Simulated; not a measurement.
**Geometry relaxation of BClF$_{2}$**

The run: geometry relaxation of BClF$_{2}$, SMILES FB(F)Cl. Method and program: PBE/6-31G*, RKS.

The geometry comes from this level: PBE0-D4/def2-TZVP. Figures and captions count atoms from 1; the log counts them from 0 in places.

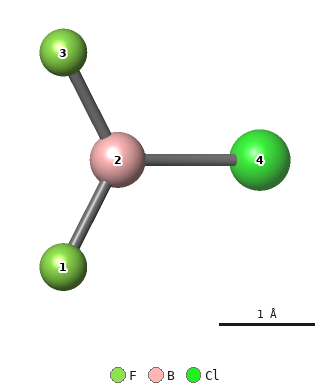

Fig. 1: The input geometry (ball-and-stick view, seen at a tilt; atoms are numbered from 1 in the order of the input).

**Input file**
```yaml
crystal:
  periodic: [false, false, false]
  atoms:
    - symbol: F
      position_ang: [-0.173700, -1.254300, -0.546300]
    - symbol: B
      position_ang: [-0.067100, -0.041300, -0.062000]
    - symbol: F
      position_ang: [-1.011600, 0.830100, -0.317700]
    - symbol: Cl
      position_ang: [1.307900, 0.405300, 0.905700]
basis:
  gaussian:
    orbitals: "6-31G*"
    final_grid: {core_spheres: 12, valence_spheres: 10, degree: 35}
hamiltonian:
  xc: pbe
relax:
  f_tol: 0.002
```

Run on 1 thread of Arm Neoverse V1, 24 GiB of memory available, shared host.

Run as:
```bash
dft run input.yaml --threads 1 --pin off --max-ram 3480MiB --events-out events.jsonl --progress --plain --runs-dir runs
```

**What the program printed**
```
The last accepted step is kept in runs//last_step.txt (removed where the run ends without a failure and the disk answers)
Functional definition: PBE
  name "PBE"
  parameter kappa = 0.804
  parameter beta = 0.06672455060314922
  exchange = pbe_x(kappa = kappa, mu = beta*pi^2/3)
  correlation = pbe_c(beta = beta)
620 factors; their error is unknown
mean field evaluation 1: about -18623.4442 eV, gradient 3.3e1 eV
mean field evaluation 2: about -18620.0496 eV, gradient 5.9e1 eV
mean field evaluation 4: about -18625.0163 eV, gradient 7.1e-1 eV
mean field evaluation 8: about -18624.9822 eV, gradient 1.6e-2 eV
mean field -18624.98223163 eV, -684.4554725461 hartree, gradient 1.1e-5 eV, S^2 0.000000; 0 other end points of the search recorded, 0 dependent functions left out
the calculation of the forces begins
reference -18624.98225309 eV, -684.4554733348 hartree; 20, 20 occupied and 44, 44 virtual orbitals, 620 factors
relax step   1: F+E_penalty+E_count = -18624.98223163 eV  Δ(F+E_penalty+E_count) = +0.000e0 eV  max|allowed force component| = 7.555e-1 eV/Å  Δτ_max = 0.0000 Å  (24 SCF iters, accepted)
these checks for a lower state are left out or cut short: starts, cluster_reference, orbital_swaps, neighbouring_geometries, increment
620 factors; their error is unknown
mean field evaluation 16: about -18625.0303 eV, gradient 9.5e-1 eV
mean field -18624.99634032 eV, -684.4559910309 hartree, gradient 2.6e-5 eV, S^2 0.000000; 0 other end points of the search recorded, 0 dependent functions left out
the calculation of the forces begins
reference -18624.99636181 eV, -684.4559918206 hartree; 20, 20 occupied and 44, 44 virtual orbitals, 620 factors
relax step   2: F+E_penalty+E_count = -18624.99634032 eV  Δ(F+E_penalty+E_count) = -1.411e-2 eV  max|allowed force component| = 2.687e-1 eV/Å  Δτ_max = 0.0099 Å  (28 SCF iters, accepted)
these checks for a lower state are left out or cut short: starts, cluster_reference, orbital_swaps, neighbouring_geometries, increment
620 factors; their error is unknown
mean field -18624.97922969 eV, -684.4553622269 hartree, gradient 9.5e-6 eV, S^2 0.000000; 0 other end points of the search recorded, 0 dependent functions left out
the calculation of the forces begins
reference -18624.97925112 eV, -684.4553630144 hartree; 20, 20 occupied and 44, 44 virtual orbitals, 620 factors
relax step   3: F+E_penalty+E_count = -18624.97922969 eV  Δ(F+E_penalty+E_count) = +1.711e-2 eV  max|allowed force component| = 6.101e-1 eV/Å  Δτ_max = 0.0448 Å  (27 SCF iters, rejected (line search))
these checks for a lower state are left out or cut short: starts, cluster_reference, orbital_swaps, neighbouring_geometries, increment
620 factors; their error is unknown
mean field evaluation 32: about -18624.9990 eV, gradient 1.7e-1 eV
mean field -18624.99902551 eV, -684.4560897097 hartree, gradient 2.6e-5 eV, S^2 0.000000; 0 other end points of the search recorded, 0 dependent functions left out
the calculation of the forces begins
reference -18624.99904701 eV, -684.4560904999 hartree; 20, 20 occupied and 44, 44 virtual orbitals, 620 factors
relax step   4: F+E_penalty+E_count = -18624.99902551 eV  Δ(F+E_penalty+E_count) = -2.685e-3 eV  max|allowed force component| = 6.425e-3 eV/Å  Δτ_max = 0.0067 Å  (28 SCF iters, accepted)
these checks for a lower state are left out or cut short: starts, cluster_reference, orbital_swaps, neighbouring_geometries, increment
620 factors; their error is unknown
mean field -18624.99902860 eV, -684.4560898232 hartree, gradient 3.6e-5 eV, S^2 0.000000; 0 other end points of the search recorded, 0 dependent functions left out
the calculation of the forces begins
reference -18624.99905010 eV, -684.4560906134 hartree; 20, 20 occupied and 44, 44 virtual orbitals, 620 factors
relax step   5: F+E_penalty+E_count = -18624.99902860 eV  Δ(F+E_penalty+E_count) = -3.087e-6 eV  max|allowed force component| = 6.464e-5 eV/Å  Δτ_max = 0.0004 Å  (17 SCF iters, accepted)
```

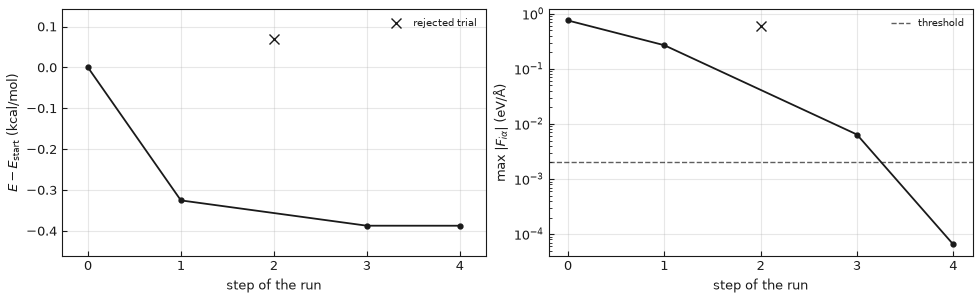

Fig. 2: Progress of the relaxation, step by step (the first geometry is step 0 here and step 1 in the log).

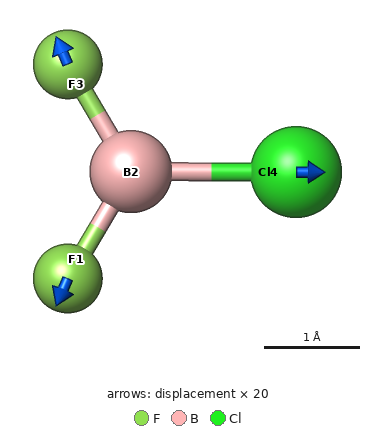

Fig. 3: The starting structure with the displacements as blue arrows, magnified 20 times (ball-and-stick view, seen at a tilt). The two geometries are laid on each other by the best rigid fit. The largest moves after the best rigid fit, 0.016 Å, are those of F1 and F3. By element the largest moves are F 0.016 Å, Cl 0.016 Å, B 0.003 Å. Among the contacts that change: B2–Cl4 1.740 → 1.758 Å, B2–F3 1.310 → 1.325 Å. Over 4 geometry steps the energy falls by 0.39 kcal/mol. The largest force component goes from 0.76 to under 0.0001 eV/Å. The line search rejected the trial step at point 2 (counted from 0) and went back. (Atoms are counted from 1 in the order of the input.)

```
620 factors; their error is unknown
mean field -18624.99902860 eV, -684.4560898232 hartree, gradient 3.6e-5 eV, S^2 0.000000; 1 other end points of the search recorded, 0 dependent functions left out
the calculation of the forces begins
reference -18624.99905010 eV, -684.4560906134 hartree; 20, 20 occupied and 44, 44 virtual orbitals, 620 factors
Total energy: -18624.99905010 eV, -684.4560906134 hartree
Atom 0 at    -0.173144    -1.269787    -0.551348 Å, force     0.000012     0.000065     0.000031 eV/Å
Atom 1 at    -0.069406    -0.042102    -0.063693 Å, force    -0.000041    -0.000011    -0.000031 eV/Å
Atom 2 at    -1.022254     0.842376    -0.319734 Å, force     0.000052    -0.000043     0.000017 eV/Å
Atom 3 at     1.320304     0.409312     0.914476 Å, force    -0.000024    -0.000010    -0.000017 eV/Å
Dipole moment:    -0.035872    -0.011652    -0.025249 e Å
```

**Trajectory as extended XYZ (Å, eV, eV/Å), 5 frames, from step=1 to step=5**
```
4
Properties=species:S:1:pos:R:3:forces:R:3 step=1 energy=-18624.98223
F    -0.1737   -1.2543   -0.5463   -0.0241  -0.7555  -0.2763
B    -0.0671   -0.0413   -0.0620    0.1656   0.0467   0.1134
F    -1.0116    0.8301   -0.3177   -0.5615   0.5723  -0.1329
Cl    1.3079    0.4053    0.9057    0.4200   0.1364   0.2958
4
Properties=species:S:1:pos:R:3:forces:R:3 step=2 energy=-18624.99634
F    -0.1738   -1.2637   -0.5492    0.0016  -0.2687  -0.0989
B    -0.0670   -0.0412   -0.0632   -0.0031  -0.0062   0.0141
F    -1.0184    0.8372   -0.3188   -0.1928   0.2112  -0.0472
Cl    1.3147    0.4075    0.9108    0.1943   0.0637   0.1320
4
Properties=species:S:1:pos:R:3:forces:R:3 step=3 energy=-18624.97923 accepted=F
F    -0.1660   -1.2655   -0.5648   -0.1034   0.0014   0.2372
B    -0.0899   -0.0544   -0.0270    0.2541   0.1688  -0.6101
F    -1.0151    0.8468   -0.3332   -0.0561  -0.1160   0.2244
Cl    1.3265    0.4129    0.9047   -0.0946  -0.0542   0.1484
4
Properties=species:S:1:pos:R:3:forces:R:3 step=4 energy=-18624.99903
F    -0.1728   -1.2700   -0.5512   -0.0045   0.0011  -0.0023
B    -0.0696   -0.0422   -0.0639    0.0064   0.0021   0.0048
F    -1.0222    0.8427   -0.3196   -0.0027  -0.0034  -0.0029
Cl    1.3201    0.4093    0.9144    0.0007   0.0002   0.0004
4
Properties=species:S:1:pos:R:3:forces:R:3 step=5 energy=-18624.99903
F    -0.1731   -1.2698   -0.5513    0.0000   0.0001   0.0000
B    -0.0694   -0.0421   -0.0637    0.0000   0.0000   0.0000
F    -1.0223    0.8424   -0.3197    0.0001   0.0000   0.0000
Cl    1.3203    0.4093    0.9145    0.0000   0.0000   0.0000
```

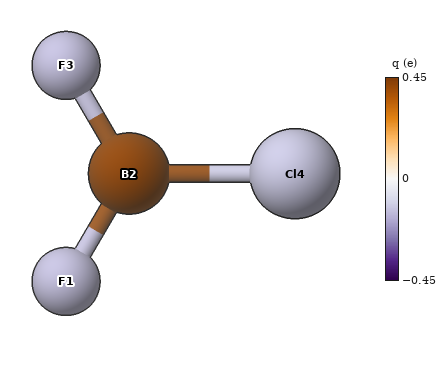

Fig. 4: Mulliken charges, as the colour of each atom (ball-and-stick view, seen on its broad side; atoms are numbered from 1 in the order of the input). By element: F −0.15, B +0.42 and Cl −0.13 e.

**Results in brief**

| quantity | value |
| --- | --- |
| outcome | converged |
| total energy | −684.456091 hartree |
| basis functions | 64 |
| largest force | 0.000 eV/Å |
| SCF solution under orbital rotations | stable |
| dipole moment | 0.22 D |
| wall time | 6.6 s |
| peak memory | 0.1 GiB |
